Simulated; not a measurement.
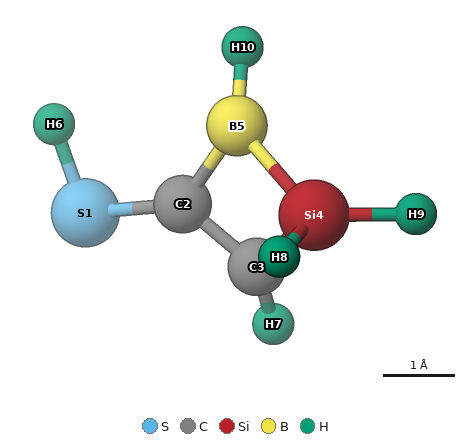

The input geometry (ball-and-stick view, seen at a tilt; atoms are numbered from 1 in the order of the input).

Molecular dynamics of C2H5BSSi (part 1 of 5)

C2H5BSSi, SMILES SC1=C[SiH2]B1, computed with RKS PBE0/STO-3G.

It belongs to a series of runs on one base structure; here: dynamics from the start. Figures and captions count atoms from 1; the log counts them from 0 in places.

The program's output
```
Engine: dft, aarch64-unknown-linux-gnu
Functional definition: PBE0
  parameter a = 0.25
  parameter kappa = 0.804
  parameter beta = 0.06672455060314922
  exchange = (1 - a)*pbe_x(kappa = kappa, mu = beta*pi^2/3) + a*exact_x
  correlation = pbe_c(beta = beta)
526 factors; integrals over basis functions are off by at most 1.7e-5 eV
mean field evaluation 1: about -21287.3014 eV, gradient 1.2e1 eV
mean field evaluation 2: about -21287.6039 eV, gradient 8.4e0 eV
mean field evaluation 4: about -21287.8295 eV, gradient 8.6e-1 eV
mean field evaluation 8: about -21287.7708 eV, gradient 2.9e-2 eV
mean field -21287.77079446 eV, -782.3111473271 hartree, gradient 1.5e-5 eV, S^2 0.000000; 0 other end points of the search recorded, 0 dependent functions left out
the calculation of the forces begins
reference -21287.77081084 eV, -782.3111479291 hartree; 26, 26 occupied and 12, 12 virtual orbitals, 526 factors
md step     0: t =     0.00 fs  T =   300.0 K  F+E_penalty+E_count = -21287.77079446 eV  E_kin = 0.310224 eV  conserved = -21287.46057046 eV  (23 SCF iters)
these checks for a lower state are left out or cut short: starts, cluster_reference, orbital_swaps, neighbouring_geometries, increment
526 factors; integrals over basis functions are off by at most 1.7e-5 eV
mean field evaluation 16: about -21287.8246 eV, gradient 1.5e-3 eV
mean field -21287.76368688 eV, -782.3108861285 hartree, gradient 1.9e-5 eV, S^2 0.000000; 0 other end points of the search recorded, 0 dependent functions left out
the calculation of the forces begins
reference -21287.76370327 eV, -782.3108867306 hartree; 26, 26 occupied and 12, 12 virtual orbitals, 526 factors
md step     1: t =     0.50 fs  T =   293.3 K  F+E_penalty+E_count = -21287.76368688 eV  E_kin = 0.303253 eV  conserved = -21287.46043406 eV  (29 SCF iters)
[... from here on the SCF iterations and repeated set-up lines of each step are left out, up to the last step ...]
md step     2: t =     1.00 fs  T =   274.7 K  F+E_penalty+E_count = -21287.74419437 eV  E_kin = 0.284045 eV  conserved = -21287.46014921 eV  (29 SCF iters)
md step     3: t =     1.50 fs  T =   248.4 K  F+E_penalty+E_count = -21287.71669515 eV  E_kin = 0.256891 eV  conserved = -21287.45980417 eV  (29 SCF iters)
md step     4: t =     2.00 fs  T =   219.6 K  F+E_penalty+E_count = -21287.68659232 eV  E_kin = 0.227111 eV  conserved = -21287.45948143 eV  (29 SCF iters)
md step     5: t =     2.50 fs  T =   193.2 K  F+E_penalty+E_count = -21287.65899200 eV  E_kin = 0.199748 eV  conserved = -21287.45924359 eV  (29 SCF iters)
md step     6: t =     3.00 fs  T =   172.7 K  F+E_penalty+E_count = -21287.63767944 eV  E_kin = 0.178550 eV  conserved = -21287.45912912 eV  (29 SCF iters)
md step     7: t =     3.50 fs  T =   159.9 K  F+E_penalty+E_count = -21287.62448775 eV  E_kin = 0.165337 eV  conserved = -21287.45915081 eV  (22 SCF iters)
md step     8: t =     4.00 fs  T =   154.5 K  F+E_penalty+E_count = -21287.61908510 eV  E_kin = 0.159788 eV  conserved = -21287.45929684 eV  (29 SCF iters)
md step     9: t =     4.50 fs  T =   154.4 K  F+E_penalty+E_count = -21287.61917707 eV  E_kin = 0.159646 eV  conserved = -21287.45953093 eV  (29 SCF iters)
md step    10: t =     5.00 fs  T =   156.0 K  F+E_penalty+E_count = -21287.62111365 eV  E_kin = 0.161321 eV  conserved = -21287.45979308 eV  (29 SCF iters)
md step    11: t =     5.50 fs  T =   155.6 K  F+E_penalty+E_count = -21287.62086187 eV  E_kin = 0.160855 eV  conserved = -21287.46000729 eV  (29 SCF iters)
md step    12: t =     6.00 fs  T =   150.0 K  F+E_penalty+E_count = -21287.61521586 eV  E_kin = 0.155119 eV  conserved = -21287.46009641 eV  (29 SCF iters)
md step    13: t =     6.50 fs  T =   138.3 K  F+E_penalty+E_count = -21287.60298217 eV  E_kin = 0.142972 eV  conserved = -21287.46001048 eV  (29 SCF iters)
md step    14: t =     7.00 fs  T =   121.8 K  F+E_penalty+E_count = -21287.58570577 eV  E_kin = 0.125947 eV  conserved = -21287.45975842 eV  (29 SCF iters)
md step    15: t =     7.50 fs  T =   104.5 K  F+E_penalty+E_count = -21287.56745702 eV  E_kin = 0.108030 eV  conserved = -21287.45942691 eV  (29 SCF iters)
md step    16: t =     8.00 fs  T =    91.2 K  F+E_penalty+E_count = -21287.55344139 eV  E_kin = 0.094282 eV  conserved = -21287.45915899 eV  (24 SCF iters)
md step    17: t =     8.50 fs  T =    85.8 K  F+E_penalty+E_count = -21287.54780636 eV  E_kin = 0.088722 eV  conserved = -21287.45908450 eV  (22 SCF iters)
md step    18: t =     9.00 fs  T =    89.4 K  F+E_penalty+E_count = -21287.55168326 eV  E_kin = 0.092440 eV  conserved = -21287.45924366 eV  (22 SCF iters)
md step    19: t =     9.50 fs  T =    99.6 K  F+E_penalty+E_count = -21287.56259014 eV  E_kin = 0.103030 eV  conserved = -21287.45956020 eV  (22 SCF iters)
md step    20: t =    10.00 fs  T =   111.9 K  F+E_penalty+E_count = -21287.57557430 eV  E_kin = 0.115684 eV  conserved = -21287.45988988 eV  (29 SCF iters)
md step    21: t =    10.50 fs  T =   121.2 K  F+E_penalty+E_count = -21287.58539420 eV  E_kin = 0.125291 eV  conserved = -21287.46010334 eV  (29 SCF iters)
md step    22: t =    11.00 fs  T =   124.2 K  F+E_penalty+E_count = -21287.58852531 eV  E_kin = 0.128384 eV  conserved = -21287.46014143 eV  (29 SCF iters)
md step    23: t =    11.50 fs  T =   120.0 K  F+E_penalty+E_count = -21287.58413060 eV  E_kin = 0.124110 eV  conserved = -21287.46002043 eV  (29 SCF iters)
md step    24: t =    12.00 fs  T =   110.3 K  F+E_penalty+E_count = -21287.57388011 eV  E_kin = 0.114078 eV  conserved = -21287.45980227 eV  (29 SCF iters)
md step    25: t =    12.50 fs  T =    98.1 K  F+E_penalty+E_count = -21287.56103924 eV  E_kin = 0.101481 eV  conserved = -21287.45955846 eV  (29 SCF iters)
md step    26: t =    13.00 fs  T =    87.0 K  F+E_penalty+E_count = -21287.54935835 eV  E_kin = 0.090010 eV  conserved = -21287.45934807 eV  (22 SCF iters)
md step    27: t =    13.50 fs  T =    80.2 K  F+E_penalty+E_count = -21287.54212654 eV  E_kin = 0.082918 eV  conserved = -21287.45920895 eV  (22 SCF iters)
md step    28: t =    14.00 fs  T =    79.7 K  F+E_penalty+E_count = -21287.54154335 eV  E_kin = 0.082384 eV  conserved = -21287.45915912 eV  (23 SCF iters)
md step    29: t =    14.50 fs  T =    86.3 K  F+E_penalty+E_count = -21287.54840921 eV  E_kin = 0.089208 eV  conserved = -21287.45920077 eV  (23 SCF iters)
md step    30: t =    15.00 fs  T =    99.4 K  F+E_penalty+E_count = -21287.56207665 eV  E_kin = 0.102752 eV  conserved = -21287.45932475 eV  (22 SCF iters)
md step    31: t =    15.50 fs  T =   117.1 K  F+E_penalty+E_count = -21287.58060076 eV  E_kin = 0.121089 eV  conserved = -21287.45951167 eV  (22 SCF iters)
md step    32: t =    16.00 fs  T =   136.7 K  F+E_penalty+E_count = -21287.60106779 eV  E_kin = 0.141338 eV  conserved = -21287.45972992 eV  (29 SCF iters)
md step    33: t =    16.50 fs  T =   154.9 K  F+E_penalty+E_count = -21287.62012346 eV  E_kin = 0.160191 eV  conserved = -21287.45993285 eV  (29 SCF iters)
md step    34: t =    17.00 fs  T =   168.9 K  F+E_penalty+E_count = -21287.63472484 eV  E_kin = 0.174663 eV  conserved = -21287.46006186 eV  (29 SCF iters)
md step    35: t =    17.50 fs  T =   177.0 K  F+E_penalty+E_count = -21287.64304501 eV  E_kin = 0.182981 eV  conserved = -21287.46006395 eV  (24 SCF iters)
md step    36: t =    18.00 fs  T =   179.2 K  F+E_penalty+E_count = -21287.64525337 eV  E_kin = 0.185331 eV  conserved = -21287.45992205 eV  (29 SCF iters)
md step    37: t =    18.50 fs  T =   178.0 K  F+E_penalty+E_count = -21287.64370861 eV  E_kin = 0.184024 eV  conserved = -21287.45968440 eV  (29 SCF iters)
md step    38: t =    19.00 fs  T =   176.7 K  F+E_penalty+E_count = -21287.64216334 eV  E_kin = 0.182702 eV  conserved = -21287.45946084 eV  (29 SCF iters)
md step    39: t =    19.50 fs  T =   178.6 K  F+E_penalty+E_count = -21287.64407684 eV  E_kin = 0.184706 eV  conserved = -21287.45937038 eV  (29 SCF iters)
md step    40: t =    20.00 fs  T =   185.1 K  F+E_penalty+E_count = -21287.65082898 eV  E_kin = 0.191362 eV  conserved = -21287.45946723 eV  (29 SCF iters)
md step    41: t =    20.50 fs  T =   194.6 K  F+E_penalty+E_count = -21287.66091388 eV  E_kin = 0.201212 eV  conserved = -21287.45970230 eV  (29 SCF iters)
md step    42: t =    21.00 fs  T =   203.8 K  F+E_penalty+E_count = -21287.67065844 eV  E_kin = 0.210699 eV  conserved = -21287.45995988 eV  (29 SCF iters)
md step    43: t =    21.50 fs  T =   208.7 K  F+E_penalty+E_count = -21287.67598431 eV  E_kin = 0.215860 eV  conserved = -21287.46012466 eV  (29 SCF iters)
md step    44: t =    22.00 fs  T =   207.0 K  F+E_penalty+E_count = -21287.67416539 eV  E_kin = 0.214023 eV  conserved = -21287.46014194 eV  (29 SCF iters)
md step    45: t =    22.50 fs  T =   197.9 K  F+E_penalty+E_count = -21287.66471783 eV  E_kin = 0.204693 eV  conserved = -21287.46002521 eV  (29 SCF iters)
md step    46: t =    23.00 fs  T =   183.2 K  F+E_penalty+E_count = -21287.64926810 eV  E_kin = 0.189440 eV  conserved = -21287.45982772 eV  (29 SCF iters)
md step    47: t =    23.50 fs  T =   165.5 K  F+E_penalty+E_count = -21287.63078188 eV  E_kin = 0.171173 eV  conserved = -21287.45960857 eV  (29 SCF iters)
md step    48: t =    24.00 fs  T =   148.2 K  F+E_penalty+E_count = -21287.61265644 eV  E_kin = 0.153244 eV  conserved = -21287.45941288 eV  (29 SCF iters)
md step    49: t =    24.50 fs  T =   134.2 K  F+E_penalty+E_count = -21287.59799393 eV  E_kin = 0.138727 eV  conserved = -21287.45926730 eV  (28 SCF iters)
md step    50: t =    25.00 fs  T =   125.7 K  F+E_penalty+E_count = -21287.58913178 eV  E_kin = 0.129942 eV  conserved = -21287.45918942 eV  (22 SCF iters)
md step    51: t =    25.50 fs  T =   123.9 K  F+E_penalty+E_count = -21287.58733774 eV  E_kin = 0.128145 eV  conserved = -21287.45919255 eV  (22 SCF iters)
md step    52: t =    26.00 fs  T =   128.9 K  F+E_penalty+E_count = -21287.59258264 eV  E_kin = 0.133296 eV  conserved = -21287.45928695 eV  (21 SCF iters)
md step    53: t =    26.50 fs  T =   139.2 K  F+E_penalty+E_count = -21287.60339021 eV  E_kin = 0.143919 eV  conserved = -21287.45947090 eV  (24 SCF iters)
md step    54: t =    27.00 fs  T =   152.0 K  F+E_penalty+E_count = -21287.61689735 eV  E_kin = 0.157180 eV  conserved = -21287.45971774 eV  (29 SCF iters)
md step    55: t =    27.50 fs  T =   163.8 K  F+E_penalty+E_count = -21287.62931177 eV  E_kin = 0.169343 eV  conserved = -21287.45996838 eV  (29 SCF iters)
md step    56: t =    28.00 fs  T =   170.9 K  F+E_penalty+E_count = -21287.63685939 eV  E_kin = 0.176720 eV  conserved = -21287.46013980 eV  (29 SCF iters)
md step    57: t =    28.50 fs  T =   171.1 K  F+E_penalty+E_count = -21287.63706576 eV  E_kin = 0.176911 eV  conserved = -21287.46015503 eV  (29 SCF iters)
md step    58: t =    29.00 fs  T =   164.3 K  F+E_penalty+E_count = -21287.62990526 eV  E_kin = 0.169920 eV  conserved = -21287.45998484 eV  (29 SCF iters)
md step    59: t =    29.50 fs  T =   153.3 K  F+E_penalty+E_count = -21287.61817808 eV  E_kin = 0.158495 eV  conserved = -21287.45968308 eV  (29 SCF iters)
md step    60: t =    30.00 fs  T =   142.4 K  F+E_penalty+E_count = -21287.60663068 eV  E_kin = 0.147251 eV  conserved = -21287.45938011 eV  (28 SCF iters)
md step    61: t =    30.50 fs  T =   136.1 K  F+E_penalty+E_count = -21287.59994764 eV  E_kin = 0.140724 eV  conserved = -21287.45922361 eV  (22 SCF iters)
md step    62: t =    31.00 fs  T =   136.6 K  F+E_penalty+E_count = -21287.60052091 eV  E_kin = 0.141227 eV  conserved = -21287.45929350 eV  (22 SCF iters)
md step    63: t =    31.50 fs  T =   142.8 K  F+E_penalty+E_count = -21287.60725144 eV  E_kin = 0.147699 eV  conserved = -21287.45955253 eV  (22 SCF iters)
md step    64: t =    32.00 fs  T =   151.1 K  F+E_penalty+E_count = -21287.61610489 eV  E_kin = 0.156234 eV  conserved = -21287.45987086 eV  (29 SCF iters)
md step    65: t =    32.50 fs  T =   156.6 K  F+E_penalty+E_count = -21287.62205667 eV  E_kin = 0.161950 eV  conserved = -21287.46010650 eV  (29 SCF iters)
md step    66: t =    33.00 fs  T =   155.8 K  F+E_penalty+E_count = -21287.62127972 eV  E_kin = 0.161107 eV  conserved = -21287.46017264 eV  (29 SCF iters)
md step    67: t =    33.50 fs  T =   147.4 K  F+E_penalty+E_count = -21287.61253419 eV  E_kin = 0.152475 eV  conserved = -21287.46005944 eV  (29 SCF iters)
md step    68: t =    34.00 fs  T =   133.0 K  F+E_penalty+E_count = -21287.59738281 eV  E_kin = 0.137566 eV  conserved = -21287.45981723 eV  (29 SCF iters)
md step    69: t =    34.50 fs  T =   116.0 K  F+E_penalty+E_count = -21287.57947075 eV  E_kin = 0.119949 eV  conserved = -21287.45952179 eV  (29 SCF iters)
md step    70: t =    35.00 fs  T =   100.7 K  F+E_penalty+E_count = -21287.56335877 eV  E_kin = 0.104110 eV  conserved = -21287.45924904 eV  (22 SCF iters)
md step    71: t =    35.50 fs  T =    91.1 K  F+E_penalty+E_count = -21287.55331435 eV  E_kin = 0.094254 eV  conserved = -21287.45906078 eV  (24 SCF iters)
md step    72: t =    36.00 fs  T =    90.2 K  F+E_penalty+E_count = -21287.55230495 eV  E_kin = 0.093307 eV  conserved = -21287.45899836 eV  (22 SCF iters)
md step    73: t =    36.50 fs  T =    98.9 K  F+E_penalty+E_count = -21287.56132110 eV  E_kin = 0.102243 eV  conserved = -21287.45907771 eV  (22 SCF iters)
md step    74: t =    37.00 fs  T =   115.9 K  F+E_penalty+E_count = -21287.57911246 eV  E_kin = 0.119826 eV  conserved = -21287.45928695 eV  (22 SCF iters)
md step    75: t =    37.50 fs  T =   138.1 K  F+E_penalty+E_count = -21287.60238379 eV  E_kin = 0.142798 eV  conserved = -21287.45958593 eV  (29 SCF iters)
md step    76: t =    38.00 fs  T =   161.0 K  F+E_penalty+E_count = -21287.62644871 eV  E_kin = 0.166538 eV  conserved = -21287.45991079 eV  (29 SCF iters)
md step    77: t =    38.50 fs  T =   179.9 K  F+E_penalty+E_count = -21287.64626431 eV  E_kin = 0.186081 eV  conserved = -21287.46018323 eV  (29 SCF iters)
md step    78: t =    39.00 fs  T =   190.9 K  F+E_penalty+E_count = -21287.65769177 eV  E_kin = 0.197368 eV  conserved = -21287.46032328 eV  (29 SCF iters)
md step    79: t =    39.50 fs  T =   191.9 K  F+E_penalty+E_count = -21287.65874283 eV  E_kin = 0.198470 eV  conserved = -21287.46027285 eV  (29 SCF iters)
md step    80: t =    40.00 fs  T =   184.1 K  F+E_penalty+E_count = -21287.65044154 eV  E_kin = 0.190416 eV  conserved = -21287.46002570 eV  (29 SCF iters)
md step    81: t =    40.50 fs  T =   171.4 K  F+E_penalty+E_count = -21287.63684342 eV  E_kin = 0.177190 eV  conserved = -21287.45965338 eV  (29 SCF iters)
md step    82: t =    41.00 fs  T =   159.1 K  F+E_penalty+E_count = -21287.62386332 eV  E_kin = 0.164565 eV  conserved = -21287.45929786 eV  (29 SCF iters)
md step    83: t =    41.50 fs  T =   152.7 K  F+E_penalty+E_count = -21287.61706217 eV  E_kin = 0.157946 eV  conserved = -21287.45911623 eV  (29 SCF iters)
md step    84: t =    42.00 fs  T =   154.8 K  F+E_penalty+E_count = -21287.61925889 eV  E_kin = 0.160063 eV  conserved = -21287.45919554 eV  (29 SCF iters)
md step    85: t =    42.50 fs  T =   164.1 K  F+E_penalty+E_count = -21287.62922733 eV  E_kin = 0.169730 eV  conserved = -21287.45949772 eV  (29 SCF iters)
md step    86: t =    43.00 fs  T =   176.4 K  F+E_penalty+E_count = -21287.64227462 eV  E_kin = 0.182394 eV  conserved = -21287.45988080 eV  (29 SCF iters)
md step    87: t =    43.50 fs  T =   185.9 K  F+E_penalty+E_count = -21287.65239017 eV  E_kin = 0.192210 eV  conserved = -21287.46017979 eV  (29 SCF iters)
md step    88: t =    44.00 fs  T =   188.1 K  F+E_penalty+E_count = -21287.65477729 eV  E_kin = 0.194491 eV  conserved = -21287.46028640 eV  (29 SCF iters)
md step    89: t =    44.50 fs  T =   181.2 K  F+E_penalty+E_count = -21287.64756589 eV  E_kin = 0.187384 eV  conserved = -21287.46018205 eV  (24 SCF iters)
md step    90: t =    45.00 fs  T =   166.6 K  F+E_penalty+E_count = -21287.63216987 eV  E_kin = 0.172247 eV  conserved = -21287.45992312 eV  (29 SCF iters)
md step    91: t =    45.50 fs  T =   147.8 K  F+E_penalty+E_count = -21287.61246909 eV  E_kin = 0.152865 eV  conserved = -21287.45960382 eV  (29 SCF iters)
md step    92: t =    46.00 fs  T =   129.6 K  F+E_penalty+E_count = -21287.59336693 eV  E_kin = 0.134048 eV  conserved = -21287.45931848 eV  (29 SCF iters)
md step    93: t =    46.50 fs  T =   116.2 K  F+E_penalty+E_count = -21287.57930421 eV  E_kin = 0.120168 eV  conserved = -21287.45913654 eV  (22 SCF iters)
md step    94: t =    47.00 fs  T =   110.3 K  F+E_penalty+E_count = -21287.57314510 eV  E_kin = 0.114055 eV  conserved = -21287.45909026 eV  (22 SCF iters)
md step    95: t =    47.50 fs  T =   112.6 K  F+E_penalty+E_count = -21287.57563458 eV  E_kin = 0.116457 eV  conserved = -21287.45917735 eV  (22 SCF iters)
md step    96: t =    48.00 fs  T =   121.9 K  F+E_penalty+E_count = -21287.58541274 eV  E_kin = 0.126043 eV  conserved = -21287.45937006 eV  (21 SCF iters)
md step    97: t =    48.50 fs  T =   135.2 K  F+E_penalty+E_count = -21287.59944731 eV  E_kin = 0.139822 eV  conserved = -21287.45962565 eV  (22 SCF iters)
md step    98: t =    49.00 fs  T =   148.8 K  F+E_penalty+E_count = -21287.61372420 eV  E_kin = 0.153832 eV  conserved = -21287.45989262 eV  (29 SCF iters)
md step    99: t =    49.50 fs  T =   158.6 K  F+E_penalty+E_count = -21287.62409423 eV  E_kin = 0.163982 eV  conserved = -21287.46011200 eV  (29 SCF iters)
md step   100: t =    50.00 fs  T =   161.5 K  F+E_penalty+E_count = -21287.62722998 eV  E_kin = 0.167009 eV  conserved = -21287.46022136 eV  (29 SCF iters)
md step   101: t =    50.50 fs  T =   156.1 K  F+E_penalty+E_count = -21287.62160477 eV  E_kin = 0.161436 eV  conserved = -21287.46016920 eV  (29 SCF iters)
md step   102: t =    51.00 fs  T =   143.4 K  F+E_penalty+E_count = -21287.60825421 eV  E_kin = 0.148311 eV  conserved = -21287.45994281 eV  (29 SCF iters)
md step   103: t =    51.50 fs  T =   127.0 K  F+E_penalty+E_count = -21287.59090477 eV  E_kin = 0.131309 eV  conserved = -21287.45959527 eV  (29 SCF iters)
md step   104: t =    52.00 fs  T =   112.0 K  F+E_penalty+E_count = -21287.57508009 eV  E_kin = 0.115832 eV  conserved = -21287.45924817 eV  (22 SCF iters)
md step   105: t =    52.50 fs  T =   103.6 K  F+E_penalty+E_count = -21287.56620216 eV  E_kin = 0.107156 eV  conserved = -21287.45904629 eV  (22 SCF iters)
md step   106: t =    53.00 fs  T =   104.8 K  F+E_penalty+E_count = -21287.56740093 eV  E_kin = 0.108323 eV  conserved = -21287.45907777 eV  (22 SCF iters)
md step   107: t =    53.50 fs  T =   115.0 K  F+E_penalty+E_count = -21287.57819959 eV  E_kin = 0.118881 eV  conserved = -21287.45931811 eV  (22 SCF iters)
md step   108: t =    54.00 fs  T =   130.8 K  F+E_penalty+E_count = -21287.59488575 eV  E_kin = 0.135241 eV  conserved = -21287.45964475 eV  (24 SCF iters)
md step   109: t =    54.50 fs  T =   147.4 K  F+E_penalty+E_count = -21287.61234902 eV  E_kin = 0.152435 eV  conserved = -21287.45991358 eV  (29 SCF iters)
md step   110: t =    55.00 fs  T =   160.8 K  F+E_penalty+E_count = -21287.62627722 eV  E_kin = 0.166243 eV  conserved = -21287.46003445 eV  (29 SCF iters)
md step   111: t =    55.50 fs  T =   168.8 K  F+E_penalty+E_count = -21287.63457746 eV  E_kin = 0.174578 eV  conserved = -21287.45999935 eV  (29 SCF iters)
md step   112: t =    56.00 fs  T =   171.9 K  F+E_penalty+E_count = -21287.63757229 eV  E_kin = 0.177713 eV  conserved = -21287.45985916 eV  (29 SCF iters)
md step   113: t =    56.50 fs  T =   171.7 K  F+E_penalty+E_count = -21287.63727406 eV  E_kin = 0.177591 eV  conserved = -21287.45968321 eV  (29 SCF iters)
md step   114: t =    57.00 fs  T =   171.0 K  F+E_penalty+E_count = -21287.63634526 eV  E_kin = 0.176820 eV  conserved = -21287.45952517 eV  (29 SCF iters)
md step   115: t =    57.50 fs  T =   172.0 K  F+E_penalty+E_count = -21287.63723716 eV  E_kin = 0.177821 eV  conserved = -21287.45941606 eV  (29 SCF iters)
md step   116: t =    58.00 fs  T =   176.3 K  F+E_penalty+E_count = -21287.64166562 eV  E_kin = 0.182296 eV  conserved = -21287.45936976 eV  (29 SCF iters)
md step   117: t =    58.50 fs  T =   184.7 K  F+E_penalty+E_count = -21287.65035424 eV  E_kin = 0.190961 eV  conserved = -21287.45939336 eV  (29 SCF iters)
md step   118: t =    59.00 fs  T =   196.7 K  F+E_penalty+E_count = -21287.66290540 eV  E_kin = 0.203414 eV  conserved = -21287.45949146 eV  (29 SCF iters)
md step   119: t =    59.50 fs  T =   210.9 K  F+E_penalty+E_count = -21287.67773828 eV  E_kin = 0.218077 eV  conserved = -21287.45966167 eV  (29 SCF iters)
md step   120: t =    60.00 fs  T =   224.6 K  F+E_penalty+E_count = -21287.69215619 eV  E_kin = 0.232271 eV  conserved = -21287.45988529 eV  (29 SCF iters)
md step   121: t =    60.50 fs  T =   234.6 K  F+E_penalty+E_count = -21287.70267867 eV  E_kin = 0.242560 eV  conserved = -21287.46011891 eV  (29 SCF iters)
md step   122: t =    61.00 fs  T =   237.4 K  F+E_penalty+E_count = -21287.70575127 eV  E_kin = 0.245456 eV  conserved = -21287.46029562 eV  (29 SCF iters)
md step   123: t =    61.50 fs  T =   230.6 K  F+E_penalty+E_count = -21287.69879952 eV  E_kin = 0.238459 eV  conserved = -21287.46034070 eV  (29 SCF iters)
md step   124: t =    62.00 fs  T =   213.9 K  F+E_penalty+E_count = -21287.68135805 eV  E_kin = 0.221153 eV  conserved = -21287.46020540 eV  (29 SCF iters)
md step   125: t =    62.50 fs  T =   189.4 K  F+E_penalty+E_count = -21287.65575941 eV  E_kin = 0.195854 eV  conserved = -21287.45990543 eV  (24 SCF iters)
md step   126: t =    63.00 fs  T =   161.8 K  F+E_penalty+E_count = -21287.62682457 eV  E_kin = 0.167288 eV  conserved = -21287.45953639 eV  (29 SCF iters)
```

Cost: the PBE0/STO-3G dynamics run behind this (10 atoms in its input) took 12 min of wall time on one thread of Arm Neoverse V2, with a peak memory of 0.098 GiB. Launch command: `dft run input.yaml --threads 1 --pin off --max-ram 2048MiB --backend cpu --events-out ev --progress --plain --runs-dir out`. The host was shared, and the program was a development build.
